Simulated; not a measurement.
Geometry relaxation, with input and output: MgH$_{3}$Cl$_{2}$OF

- system: MgH$_{3}$Cl$_{2}$OF
- method: RKS PBE-D4/6-31G*

It belongs to a series of runs on one base structure; here: end point A relaxed. Figures and captions count atoms from 1; the log counts them from 0 in places.

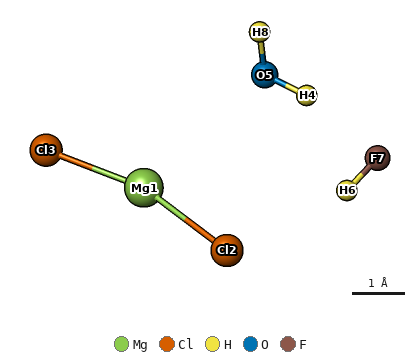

Fig. 1: The input geometry (ball-and-stick view, seen at a tilt; atoms are numbered from 1 in the order of the input). Sticks mark near contacts.

The input:
```yaml
crystal:
  periodic: [false, false, false]
  atoms:
    - { symbol: Mg, position_ang: [-1.023846, -0.591349, -1.818206] }
    - { symbol: Cl, position_ang: [1.326986, -1.011491, -1.867303] }
    - { symbol: Cl, position_ang: [-3.168543, -0.576093, -2.303535] }
    - { symbol: H, position_ang: [0.170951, 0.808454, 1.358064] }
    - { symbol: O, position_ang: [-0.796349, 0.800376, 1.223088] }
    - { symbol: H, position_ang: [2.305891, 0.000696, 0.345932] }
    - { symbol: F, position_ang: [2.297313, 0.411487, 1.17441] }
    - { symbol: H, position_ang: [-1.112403, 0.15802, 1.887549] }
basis:
  gaussian: { orbitals: "6-31G*" }
hamiltonian:
  xc: pbe
  dispersion: d4
relax:
  f_tol: 0.03
  max_steps: 50
```

Run on 2 threads of Intel Xeon @ 2.50GHz (Skylake/Cascade Lake), 16 GiB of memory available, shared host.

Command:
```bash
dft run input.yaml --threads 2 --pin off --max-ram 3072MiB --backend cpu --events-out ev --progress --plain --runs-dir out
```

Output:
```
The last accepted step is kept in [file] (removed where the run ends without a failure and the disk answers)
Engine: dft, x86_64-unknown-linux-gnu
Functional definition: PBE
  parameter kappa = 0.804
  parameter beta = 0.06672455060314922
  exchange = pbe_x(kappa = kappa, mu = beta*pi^2/3)
  correlation = pbe_c(beta = beta)
1067 factors; their error is unknown
mean field evaluation 1: about -35278.8426 eV, gradient 6.3e1 eV
mean field evaluation 2: about -35228.4030 eV, gradient 1.5e2 eV
mean field evaluation 4: about -35286.1908 eV, gradient 8.2e0 eV
mean field evaluation 8: about -35286.3631 eV, gradient 1.0e-1 eV
mean field evaluation 16: about -35286.3121 eV, gradient 7.4e-5 eV
mean field -35286.31207575 eV, -1296.7480508625 hartree, gradient 7.4e-5 eV, S^2 0.000000; 0 other end points of the search recorded, 0 dependent functions left out
the calculation of the forces begins
reference -35286.31212487 eV, -1296.7480526677 hartree; 33, 33 occupied and 60, 60 virtual orbitals, 1067 factors
relax step   1: F+E_penalty+E_count = -35286.42098774 eV  Δ(F+E_penalty+E_count) = +0.000e0 eV  max|allowed force component| = 1.382e0 eV/Å  Δτ_max = 0.0000 Å  (25 SCF iters, accepted)
these checks for a lower state are left out or cut short: starts, cluster_reference, orbital_swaps, neighbouring_geometries, increment
1067 factors; their error is unknown
mean field -35286.62860945 eV, -1296.7596832613 hartree, gradient 5.3e-6 eV, S^2 0.000000; 0 other end points of the search recorded, 0 dependent functions left out
the calculation of the forces begins
reference -35286.62865886 eV, -1296.7596850770 hartree; 33, 33 occupied and 60, 60 virtual orbitals, 1067 factors
relax step   2: F+E_penalty+E_count = -35286.74707575 eV  Δ(F+E_penalty+E_count) = -3.261e-1 eV  max|allowed force component| = 8.446e-1 eV/Å  Δτ_max = 0.1979 Å  (29 SCF iters, accepted)
these checks for a lower state are left out or cut short: starts, cluster_reference, orbital_swaps, neighbouring_geometries, increment
1067 factors; their error is unknown
mean field -35286.93538838 eV, -1296.7709571790 hartree, gradient 1.3e-5 eV, S^2 0.000000; 0 other end points of the search recorded, 0 dependent functions left out
the calculation of the forces begins
reference -35286.93543770 eV, -1296.7709589917 hartree; 33, 33 occupied and 60, 60 virtual orbitals, 1067 factors
relax step   3: F+E_penalty+E_count = -35287.06001311 eV  Δ(F+E_penalty+E_count) = -3.129e-1 eV  max|allowed force component| = 8.383e-1 eV/Å  Δτ_max = 0.1948 Å  (28 SCF iters, accepted)
these checks for a lower state are left out or cut short: starts, cluster_reference, orbital_swaps, neighbouring_geometries, increment
1067 factors; their error is unknown
mean field evaluation 32: about -35287.2508 eV, gradient 4.3e0 eV
mean field -35287.28369754 eV, -1296.7837573045 hartree, gradient 1.9e-5 eV, S^2 0.000000; 0 other end points of the search recorded, 0 dependent functions left out
the calculation of the forces begins
reference -35287.28374675 eV, -1296.7837591129 hartree; 33, 33 occupied and 60, 60 virtual orbitals, 1067 factors
relax step   4: F+E_penalty+E_count = -35287.41534230 eV  Δ(F+E_penalty+E_count) = -3.553e-1 eV  max|allowed force component| = 9.191e-1 eV/Å  Δτ_max = 0.1948 Å  (27 SCF iters, accepted)
these checks for a lower state are left out or cut short: starts, cluster_reference, orbital_swaps, neighbouring_geometries, increment
1067 factors; their error is unknown
mean field -35287.60028402 eV, -1296.7953916433 hartree, gradient 1.8e-5 eV, S^2 0.000000; 0 other end points of the search recorded, 0 dependent functions left out
the calculation of the forces begins
reference -35287.60033353 eV, -1296.7953934627 hartree; 33, 33 occupied and 60, 60 virtual orbitals, 1067 factors
relax step   5: F+E_penalty+E_count = -35287.74090112 eV  Δ(F+E_penalty+E_count) = -3.256e-1 eV  max|allowed force component| = 5.826e-1 eV/Å  Δτ_max = 0.1941 Å  (27 SCF iters, accepted)
these checks for a lower state are left out or cut short: starts, cluster_reference, orbital_swaps, neighbouring_geometries, increment
1067 factors; their error is unknown
mean field -35287.64672601 eV, -1296.7970983548 hartree, gradient 8.6e-6 eV, S^2 0.000000; 0 other end points of the search recorded, 0 dependent functions left out
the calculation of the forces begins
reference -35287.64677627 eV, -1296.7971002019 hartree; 33, 33 occupied and 60, 60 virtual orbitals, 1067 factors
relax step   6: F+E_penalty+E_count = -35287.79322514 eV  Δ(F+E_penalty+E_count) = -5.232e-2 eV  max|allowed force component| = 1.211e0 eV/Å  Δτ_max = 0.1505 Å  (28 SCF iters, accepted)
these checks for a lower state are left out or cut short: starts, cluster_reference, orbital_swaps, neighbouring_geometries, increment
1067 factors; their error is unknown
mean field -35287.69372879 eV, -1296.7988256750 hartree, gradient 1.3e-5 eV, S^2 0.000000; 0 other end points of the search recorded, 0 dependent functions left out
the calculation of the forces begins
reference -35287.69377853 eV, -1296.7988275031 hartree; 33, 33 occupied and 60, 60 virtual orbitals, 1067 factors
relax step   7: F+E_penalty+E_count = -35287.83836126 eV  Δ(F+E_penalty+E_count) = -4.514e-2 eV  max|allowed force component| = 3.230e-1 eV/Å  Δτ_max = 0.1022 Å  (28 SCF iters, accepted)
these checks for a lower state are left out or cut short: starts, cluster_reference, orbital_swaps, neighbouring_geometries, increment
1067 factors; their error is unknown
mean field evaluation 64: about -35287.7009 eV, gradient 6.9e-4 eV
mean field -35287.70089317 eV, -1296.7990889613 hartree, gradient 1.7e-5 eV, S^2 0.000000; 0 other end points of the search recorded, 0 dependent functions left out
the calculation of the forces begins
reference -35287.70094209 eV, -1296.7990907592 hartree; 33, 33 occupied and 60, 60 virtual orbitals, 1067 factors
relax step   8: F+E_penalty+E_count = -35287.84642018 eV  Δ(F+E_penalty+E_count) = -8.059e-3 eV  max|allowed force component| = 1.947e-1 eV/Å  Δτ_max = 0.1998 Å  (27 SCF iters, accepted)
these checks for a lower state are left out or cut short: starts, cluster_reference, orbital_swaps, neighbouring_geometries, increment
1067 factors; their error is unknown
mean field -35287.71343845 eV, -1296.7995499917 hartree, gradient 9.1e-6 eV, S^2 0.000000; 0 other end points of the search recorded, 0 dependent functions left out
the calculation of the forces begins
reference -35287.71348787 eV, -1296.7995518081 hartree; 33, 33 occupied and 60, 60 virtual orbitals, 1067 factors
relax step   9: F+E_penalty+E_count = -35287.85744907 eV  Δ(F+E_penalty+E_count) = -1.103e-2 eV  max|allowed force component| = 1.471e-1 eV/Å  Δτ_max = 0.1265 Å  (28 SCF iters, accepted)
these checks for a lower state are left out or cut short: starts, cluster_reference, orbital_swaps, neighbouring_geometries, increment
1067 factors; their error is unknown
mean field -35287.71807267 eV, -1296.7997202964 hartree, gradient 8.3e-6 eV, S^2 0.000000; 0 other end points of the search recorded, 0 dependent functions left out
the calculation of the forces begins
reference -35287.71812214 eV, -1296.7997221144 hartree; 33, 33 occupied and 60, 60 virtual orbitals, 1067 factors
relax step  10: F+E_penalty+E_count = -35287.86295562 eV  Δ(F+E_penalty+E_count) = -5.507e-3 eV  max|allowed force component| = 3.577e-2 eV/Å  Δτ_max = 0.0910 Å  (28 SCF iters, accepted)
these checks for a lower state are left out or cut short: starts, cluster_reference, orbital_swaps, neighbouring_geometries, increment
1067 factors; their error is unknown
mean field -35287.71860342 eV, -1296.7997398008 hartree, gradient 9.0e-6 eV, S^2 0.000000; 0 other end points of the search recorded, 0 dependent functions left out
the calculation of the forces begins
reference -35287.71865295 eV, -1296.7997416211 hartree; 33, 33 occupied and 60, 60 virtual orbitals, 1067 factors
relax step  11: F+E_penalty+E_count = -35287.86357094 eV  Δ(F+E_penalty+E_count) = -6.153e-4 eV  max|allowed force component| = 2.478e-2 eV/Å  Δτ_max = 0.0317 Å  (28 SCF iters, accepted)
1067 factors; their error is unknown
mean field evaluation 96: about -35287.7696 eV, gradient 2.6e-1 eV
```

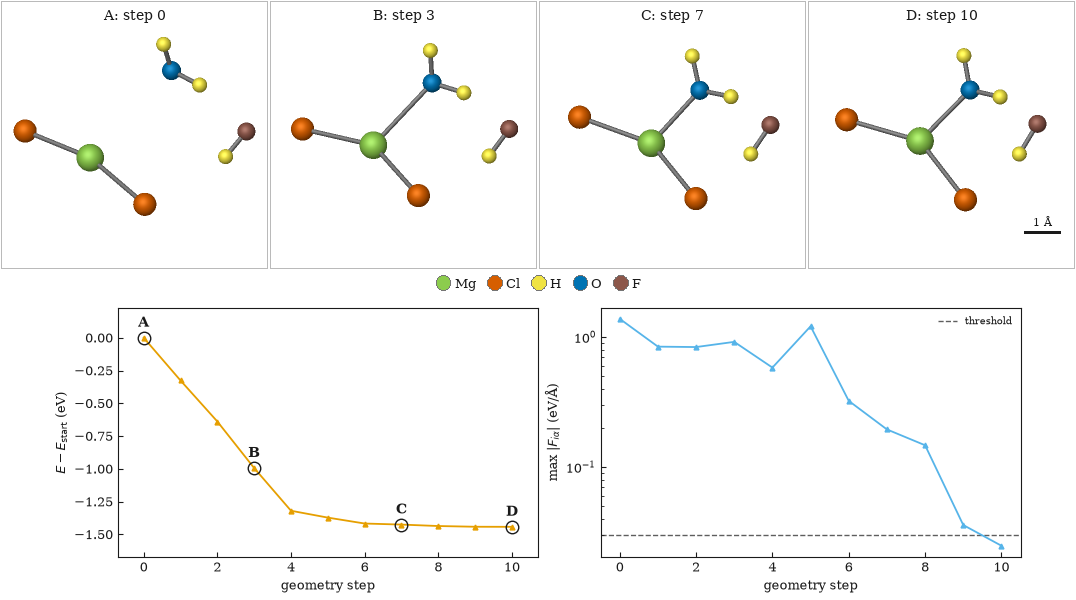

Fig. 2: Frames of the relaxation (ball-and-stick view, seen at a tilt) above the curves, on which the letters mark them (the first geometry is step 0 here and step 1 in the log).

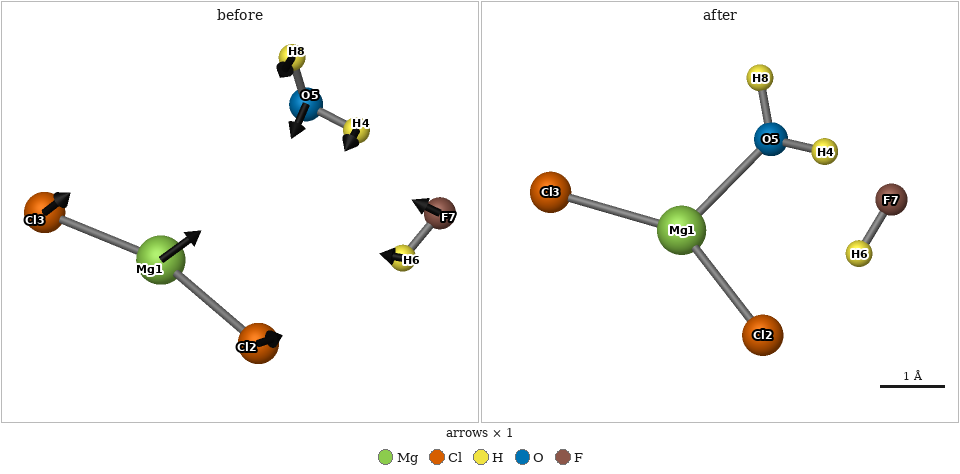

Fig. 3: Before (left) and after (right) the relaxation, at one scale (ball-and-stick view, seen at a tilt). The black arrows give the displacements, at true length. The largest move after the best rigid fit is that of Mg1, 0.79 Å. By element the largest moves are Mg 0.79 Å, Cl 0.63 Å, O 0.62 Å, H 0.58 Å, F 0.50 Å. Distances before and after: Mg1–O5 3.352 → 2.007 Å, Mg1–Cl2 2.389 → 2.291 Å, H6–F7 0.925 → 0.985 Å, H4–O5 0.977 → 1.013 Å. New bonds form: Mg1–O5 (3.35 → 2.01 Å). Among the angles that change: Cl2–Mg1–Cl3 163.1° → 145.1°, H4–O5–H8 103.4° → 109.7°. The energy falls by 1.443 eV in 10 geometry steps. The largest force component goes from 1.4 to 0.025 eV/Å. (Atoms are counted from 1 in the order of the input.)

```
mean field -35287.71860342 eV, -1296.7997398008 hartree, gradient 9.1e-6 eV, S^2 0.000000; 1 other end points of the search recorded, 0 dependent functions left out
the calculation of the forces begins
reference -35287.71865295 eV, -1296.7997416211 hartree; 33, 33 occupied and 60, 60 virtual orbitals, 1067 factors
Total energy: -35287.86362048 eV, -1296.8050690794 hartree
Atom 0 at    -0.802926    -0.285892    -1.125699 Å, force    -0.013386     0.005216     0.012645 eV/Å
Atom 1 at     1.411028    -0.547244    -1.655832 Å, force     0.012208    -0.001325    -0.009049 eV/Å
Atom 2 at    -2.889054    -0.703818    -1.759197 Å, force     0.001575    -0.003026    -0.001779 eV/Å
Atom 3 at     0.325412     0.474633     1.061986 Å, force    -0.014476     0.003045     0.019797 eV/Å
Atom 4 at    -0.613266     0.550710     0.689097 Å, force     0.003419     0.000211    -0.024775 eV/Å
Atom 5 at     1.959740    -0.109699     0.214975 Å, force     0.003742    -0.000570    -0.000237 eV/Å
Atom 6 at     1.870924     0.150527     1.160953 Å, force     0.004382    -0.004602    -0.003370 eV/Å
Atom 7 at    -1.261859     0.470883     1.413717 Å, force     0.002536     0.001051     0.006767 eV/Å
Dipole moment:     0.123818     0.276825     0.797402 e Å
```

Trajectory as extended XYZ (Å, eV, eV/Å), 11 frames, from step=1 to step=11:
```
8
Properties=species:S:1:pos:R:3:forces:R:3 step=1 energy=-35286.42099
Mg   -1.0238   -0.5913   -1.8182    1.2524   0.0135   0.4545
Cl    1.3270   -1.0115   -1.8673   -1.1510   0.3029   0.2094
Cl   -3.1685   -0.5761   -2.3035    0.0093  -0.0075  -0.0002
H     0.1710    0.8085    1.3581    0.4590  -0.0432  -0.0175
O    -0.7963    0.8004    1.2231   -0.2109  -0.2320  -0.5177
H     2.3059    0.0007    0.3459   -0.0598  -0.6679  -1.3821
F     2.2973    0.4115    1.1744   -0.2851   0.6327   1.2299
H    -1.1124    0.1580    1.8875   -0.0139   0.0016   0.0239
8
Properties=species:S:1:pos:R:3:forces:R:3 step=2 energy=-35286.74708
Mg   -0.9728   -0.5412   -1.6967    0.4347   0.1864   0.6646
Cl    1.2700   -0.9564   -1.7790   -0.3254   0.1449   0.1330
Cl   -3.1105   -0.5616   -2.2540    0.0697  -0.0015   0.0106
H     0.1987    0.7928    1.3269   -0.1604  -0.1265  -0.4685
O    -0.7564    0.6796    1.0714    0.1849  -0.6029   0.5968
H     2.2753   -0.0094    0.3105   -0.1452  -0.1829  -0.4035
F     2.2052    0.4096    1.1556   -0.1906   0.1833   0.3116
H    -1.1094    0.1867    1.8652    0.1324   0.3992  -0.8446
8
Properties=species:S:1:pos:R:3:forces:R:3 step=3 energy=-35287.06001
Mg   -0.9371   -0.4768   -1.5163   -0.1126   0.3414   0.8383
Cl    1.2547   -0.9098   -1.6982    0.1586   0.0537   0.1045
Cl   -3.0530   -0.5429   -2.1906    0.1528   0.0040   0.0572
H     0.2138    0.7250    1.2276   -0.0016  -0.0736  -0.5517
O    -0.7397    0.6145    0.9613    0.2241  -0.5521   0.4404
H     2.2130   -0.0136    0.2888   -0.1543  -0.0465  -0.1236
F     2.1516    0.4122    1.1423   -0.2007   0.0448   0.0276
H    -1.1033    0.1914    1.7851   -0.0664   0.2281  -0.7927
8
Properties=species:S:1:pos:R:3:forces:R:3 step=4 energy=-35287.41534
Mg   -0.9157   -0.4109   -1.3343   -0.3154   0.4014   0.9191
Cl    1.2531   -0.8679   -1.6241    0.3387   0.0064   0.0504
Cl   -2.9987   -0.5252   -2.1270    0.1979   0.0133   0.1074
H     0.2255    0.6614    1.1368    0.5114  -0.0089  -0.4883
O    -0.7175    0.5464    0.8619    0.1380  -0.2683  -0.3918
H     2.1593   -0.0164    0.2699   -0.1453  -0.0339  -0.0954
F     2.0931    0.4136    1.1271   -0.2171   0.0369   0.0100
H    -1.0991    0.1991    1.6897   -0.5081  -0.1469  -0.1115
8
Properties=species:S:1:pos:R:3:forces:R:3 step=5 energy=-35287.74090
Mg   -0.8754   -0.3512   -1.1541   -0.2847   0.3042   0.4617
Cl    1.2973   -0.8170   -1.5298    0.2721  -0.0536  -0.0559
Cl   -2.9249   -0.5013   -2.0057    0.0806  -0.0176   0.0647
H     0.2747    0.5440    1.0208    0.1530   0.1824  -0.2442
O    -0.6990    0.5578    0.7659    0.2325  -0.5826   0.2987
H     2.0464   -0.0144    0.2312    0.0171  -0.1830  -0.3798
F     2.0053    0.4042    1.0990   -0.2969   0.1579   0.3341
H    -1.1245    0.1781    1.5727   -0.1736   0.1923  -0.4792
8
Properties=species:S:1:pos:R:3:forces:R:3 step=6 energy=-35287.79323
Mg   -0.8253   -0.2990   -1.0438   -0.0663  -0.3026  -0.8007
Cl    1.3616   -0.7944   -1.5473    0.0253   0.0655   0.0213
Cl   -2.8716   -0.5053   -1.8727   -0.0388  -0.0337   0.0083
H     0.3128    0.5160    0.9982    0.1811   0.0933  -0.0181
O    -0.6550    0.5248    0.6955   -0.1209  -0.0009   1.2110
H     1.9810    0.0068    0.1852   -0.0578  -0.0639   0.1135
F     1.8698    0.3396    1.1097    0.0434   0.0053  -0.1423
H    -1.1733    0.2117    1.4752    0.0339   0.2370  -0.3930
8
Properties=species:S:1:pos:R:3:forces:R:3 step=7 energy=-35287.83836
Mg   -0.8313   -0.3030   -1.0940   -0.0002  -0.0080  -0.1437
Cl    1.3716   -0.7375   -1.5769    0.0059  -0.0006   0.0459
Cl   -2.8934   -0.5420   -1.8772   -0.0023  -0.0260   0.0158
H     0.3209    0.5235    1.0222    0.0736   0.0686  -0.0375
O    -0.6461    0.5292    0.7168    0.0015  -0.1179   0.3230
H     1.9702   -0.0877    0.2226   -0.0428   0.2115   0.2280
F     1.8918    0.3712    1.1009    0.0179  -0.2320  -0.2842
H    -1.1838    0.2465    1.4856   -0.0535   0.1043  -0.1474
8
Properties=species:S:1:pos:R:3:forces:R:3 step=8 energy=-35287.84642
Mg   -0.7772   -0.2405   -1.1862   -0.0869  -0.0831   0.1520
Cl    1.4376   -0.6598   -1.6042   -0.0199   0.0245  -0.0994
Cl   -2.9117   -0.6184   -1.6935    0.0589   0.0147  -0.0579
H     0.3080    0.4822    1.0646   -0.0783  -0.0359  -0.0652
O    -0.6279    0.5064    0.6749    0.0374   0.0337   0.1947
H     1.9634   -0.0875    0.2168    0.0156   0.0238   0.0697
F     1.8911    0.2559    1.1384   -0.0421  -0.0110  -0.0184
H    -1.2832    0.3618    1.3892    0.1153   0.0332  -0.1756
8
Properties=species:S:1:pos:R:3:forces:R:3 step=9 energy=-35287.85745
Mg   -0.8095   -0.2938   -1.1216   -0.0778   0.0006   0.0241
Cl    1.4005   -0.6627   -1.6237   -0.0292   0.0451   0.0212
Cl   -2.9020   -0.6275   -1.8193    0.1197   0.0161   0.0479
H     0.3236    0.4671    1.0774   -0.0049   0.0276  -0.0388
O    -0.6201    0.5297    0.7127    0.0334  -0.0699  -0.0314
H     1.9659   -0.0490    0.1942    0.0045  -0.0078   0.1341
F     1.8940    0.2415    1.1365   -0.0188  -0.0319  -0.1471
H    -1.2524    0.3948    1.4438   -0.0270   0.0202  -0.0101
8
Properties=species:S:1:pos:R:3:forces:R:3 step=10 energy=-35287.86296
Mg   -0.8069   -0.2750   -1.1272    0.0358  -0.0167   0.0171
Cl    1.4055   -0.5758   -1.6502   -0.0012   0.0114  -0.0020
Cl   -2.8860   -0.6921   -1.7740   -0.0305   0.0008  -0.0088
H     0.3233    0.4679    1.0723    0.0118   0.0064  -0.0097
O    -0.6143    0.5389    0.6968    0.0038   0.0050  -0.0097
H     1.9611   -0.1033    0.2106    0.0028   0.0031  -0.0012
F     1.8808    0.1789    1.1510   -0.0080  -0.0108   0.0035
H    -1.2635    0.4606    1.4206   -0.0144   0.0008   0.0108
8
Properties=species:S:1:pos:R:3:forces:R:3 step=11 energy=-35287.86357
Mg   -0.8029   -0.2859   -1.1257   -0.0134   0.0052   0.0126
Cl    1.4110   -0.5472   -1.6558    0.0122  -0.0013  -0.0090
Cl   -2.8891   -0.7038   -1.7592    0.0016  -0.0030  -0.0018
H     0.3254    0.4746    1.0620   -0.0145   0.0030   0.0198
O    -0.6133    0.5507    0.6891    0.0034   0.0002  -0.0248
H     1.9597   -0.1097    0.2150    0.0037  -0.0006  -0.0002
F     1.8709    0.1505    1.1610    0.0044  -0.0046  -0.0034
H    -1.2619    0.4709    1.4137    0.0025   0.0011   0.0068
```

Summary:

| quantity | value |
| --- | --- |
| outcome | converged |
| total energy | −35287.8636 eV |
| mean-field energy | −35287.7187 eV |
| largest force (length of the vector) at the end | 0.025 eV/Å |
| wall time | 25 s (CPU time 47 s) |
| peak memory | 0.19 GiB |
